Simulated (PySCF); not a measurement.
**C8H14O2, SMILES `CC(C)(C)OC(=O)C(C)=C`: what the electrons do**

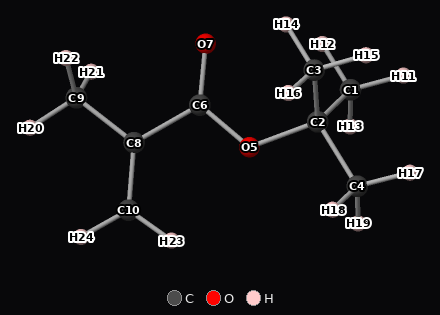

The molecule, with its atoms numbered as below. No frequency check shows the geometry to be a minimum.

Coordinates in Å:

```
C1       1.9310    0.7303   -1.2601
C2       1.6378   -0.0830   -0.0003
C3       1.9302    0.7293    1.2616
C4       2.4465   -1.3811   -0.0007
O5       0.2592   -0.5285   -0.0012
C6      -0.7502    0.3397   -0.0003
O7      -0.6381    1.5433    0.0007
C8      -2.0774   -0.3467   -0.0002
C9      -3.2493    0.5819   -0.0007
C10     -2.1796   -1.6709    0.0008
H11      2.9889    0.9744   -1.2993
H12      1.3562    1.6522   -1.2573
H13      1.6680    0.1543   -2.1451
H14      1.3554    1.6512    1.2591
H15      2.9880    0.9734    1.3016
H16      1.6666    0.1527    2.1459
H17      3.5092   -1.1576   -0.0006
H18      2.2070   -1.9694    0.8821
H19      2.2075   -1.9688   -0.8825
H20     -4.1842    0.0292   -0.0002
H21     -3.2077    1.2280   -0.8763
H22     -3.2083    1.2273    0.8748
H23     -1.3098   -2.3036    0.0009
H24     -3.1400   -2.1596    0.0017
```

Part 1: Bonding charge

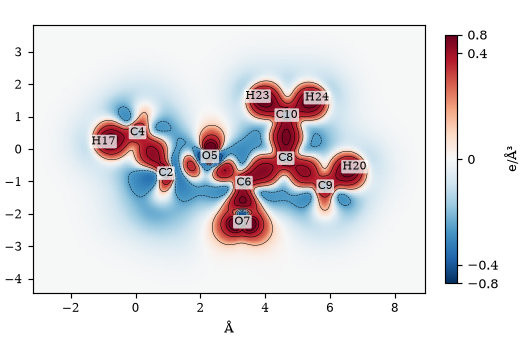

Deformation density (molecule less spherical, spin-averaged free atoms) in a plane through 12 of the atoms; colour scale in e/Å³, logarithmic beyond ±0.1; red: gain, blue: loss.

Level of theory: B3LYP/cc-pVDZ (PySCF), at a geometry from GFN2-xTB.

**How much density has each bond in this plane gained at its critical point, relative to the free atoms?**

The five largest and four smallest: C10–H23: +0.72 e/Å³ at the bond critical point (bond length 1.08 Å, Mayer order 0.9). C10–H24: +0.70 e/Å³ at the bond critical point (bond length 1.08 Å, Mayer order 0.9). C8–C10: +0.67 e/Å³ at the bond critical point (bond length 1.33 Å, Mayer order 2.0). C9–H20: +0.66 e/Å³ at the bond critical point (bond length 1.09 Å, Mayer order 0.9). C4–H17: +0.66 e/Å³ at the bond critical point (bond length 1.09 Å, Mayer order 1.0). C2–C4: +0.48 e/Å³ at the bond critical point (bond length 1.53 Å, Mayer order 1.1). C8–C9: +0.46 e/Å³ at the bond critical point (bond length 1.50 Å, Mayer order 1.1). O5–C6: +0.21 e/Å³ at the bond critical point (bond length 1.33 Å, Mayer order 1.2). C2–O5: −0.04 e/Å³ at the bond critical point (bond length 1.45 Å, Mayer order 0.9); up to 0.6 Å beside the axis the gain reaches +0.25 e/Å³. In all, 5.1 electrons gather in the regions of gain relative to the promolecule. A small or negative value marks a very polar bond, one between electron-rich atoms, whose free-atom densities already overlap strongly, a long bond to a heavier atom, or a closed-shell contact such as a hydrogen bond.

**Where do the Hirshfeld charges lie?**

The highest Hirshfeld charge is on C6 (+0.21 e), the lowest on O7 (−0.23 e).

Part 2: Local ionisation energy

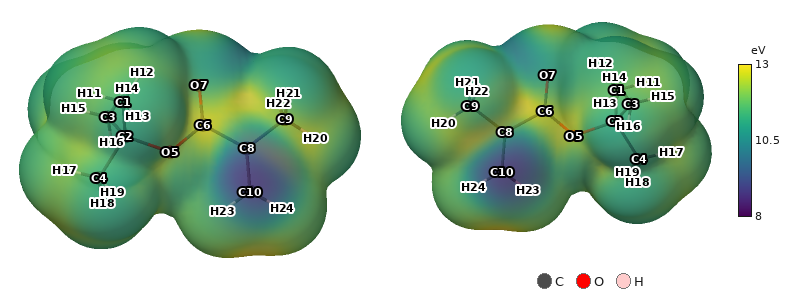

Average local ionisation energy on the surface of electron density 0.001 a.u. (back view left, front view right).

**Where are the most loosely bound electrons on this surface?**

The lowest value is 8.6 eV, over C10, off the plane of its three bonds (2.0 Å), and at like points elsewhere. Further minima include 10.2 eV, near O7 (1.79 Å) and H21 (1.88 Å), and at like points elsewhere; 11.0 eV, 1.4 Å from H22, and at like points elsewhere. For comparison, the highest occupied orbital lies at −7.2 eV.

Part 3: Excited states

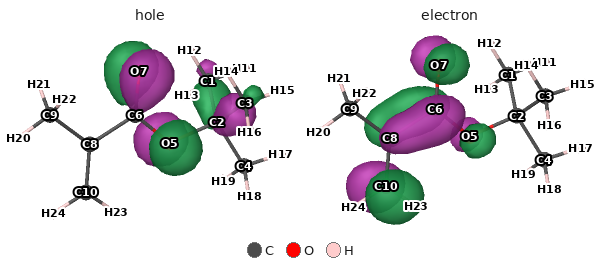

Leading natural transition orbital pair of T₃ (TDA triplet states); the surfaces enclose about 78 % of each orbital's density.

Level of theory: PBE/6-31G* (PySCF), at a geometry from GFN2-xTB. Without diffuse functions Rydberg states are missing, so the states' numbers hold for this basis only.

**Give its energy and the atoms that hole and electron lie on.**

4.76 eV (260 nm), spin-forbidden from the singlet ground state; the leading pair carries 100 %; hole on O5 (37 %), O7 (34 %) and C6 (7 %), electron on C10 (26 %), C6 (23 %) and O7 (19 %); their centroids lie 1.7 Å apart. In canonical orbitals it is mainly HOMO−2 → LUMO (95 %). The HOMO–LUMO gap is 4.06 eV.

Part 4: In an electric field

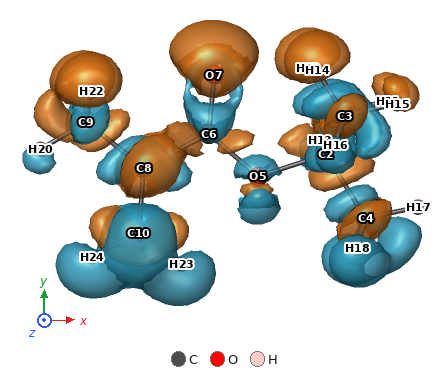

Change of the electron density in a uniform field of 0.26 V/Å, surfaces at ±0.002 e/Å³ (light blue: gain, orange: loss).

Method: B3LYP/6-31+G*; geometry: GFN2-xTB; program: PySCF. The basis has diffuse s and p functions alone, which still leaves polarisabilities too small, most of all across bonds.

**Along which Cartesian direction does the field point?**

Along +y: electrons gather on the −y side, against the field.

**How large is the response?**

The induced dipole is 1.37 D (along the field); α along this axis, from the fields in both directions, is 108 bohr³ (16.0 Å³).

**Which atoms gain and lose the most charge?**

Electrons gather most on C10 (Hirshfeld charge changes by −0.018 e) and leave O7 most (+0.018 e); 0.125 electrons are displaced in all.

Part 5: Removing or adding an electron

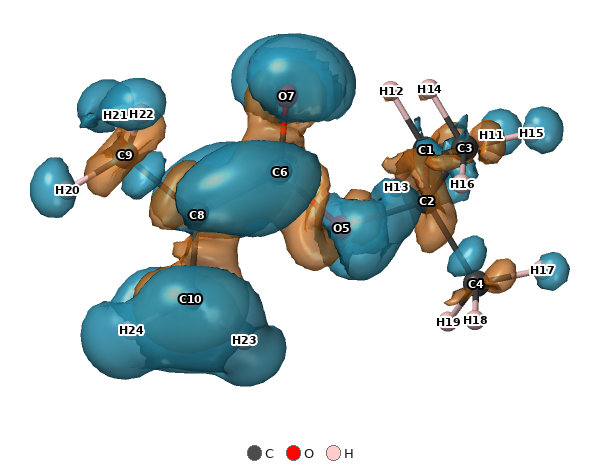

Fukui function f⁺ = ρ(N+1) − ρ(N) at fixed geometry, surfaces at ±0.015 e/Å³ (light blue positive, orange negative).

PySCF calculation, ωB97X/6-31G*, gas phase; geometry: GFN2-xTB.

**Which atoms respond most to the addition of an electron?**

f⁺ (Hirshfeld-condensed) is largest on C10 (0.19), O7 (0.14) and C6 (0.13); the vertical electron affinity is −1.32 eV (the stability of the anion's solution wasn't checked; negative, but this basis has no diffuse functions, so it doesn't show that the anion is unbound). Condensed values hint at sites of nucleophilic attack but needn't mark the atom that reacts. Shares this close don't rank the sites. Orbital relaxation makes it negative in places (0.33 e in all).

```tsv
atom	f⁺	charge
C1	+0.01	−0.12
C2	0.00	+0.11
C3	+0.01	−0.12
C4	+0.01	−0.11
O5	+0.04	−0.10
C6	+0.13	+0.21
O7	+0.14	−0.25
C8	+0.10	0.00
C9	+0.02	−0.10
C10	+0.19	−0.09
H11	+0.03	+0.04
H12	0.00	+0.03
H13	+0.01	+0.04
H14	0.00	+0.03
H15	+0.03	+0.04
H16	+0.01	+0.04
H17	+0.02	+0.04
H18	+0.01	+0.04
H19	+0.01	+0.04
H20	+0.03	+0.04
H21	+0.03	+0.04
H22	+0.03	+0.04
H23	+0.07	+0.04
H24	+0.08	+0.05
```

Part 6: Localised orbitals

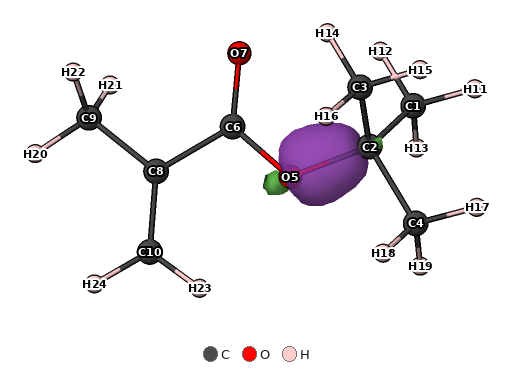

Pipek–Mezey orbitals, occupied; each surface holds about 70 % of the orbital's density. Energies are diagonal elements of the Fock matrix.

Computed with PySCF, B3LYP/def2-SVP, geometry: GFN2-xTB.

**What does this orbital represent?**

σ bond O5–C2 (O5 66 %, C2 32 %; −19.5 eV).

**How do all the valence pairs divide up?**

29 pairs: 23 σ bonds, 3 lone pairs, 2 two-centre π bonds and 1 strongly polarised pair.

Run times: 5 timed runs behind this (inputs of 24 atoms) needed 2.1 to 10 min of wall time each (median 5.4 min), on one thread of Arm Neoverse N1. The hosts were shared with other jobs.
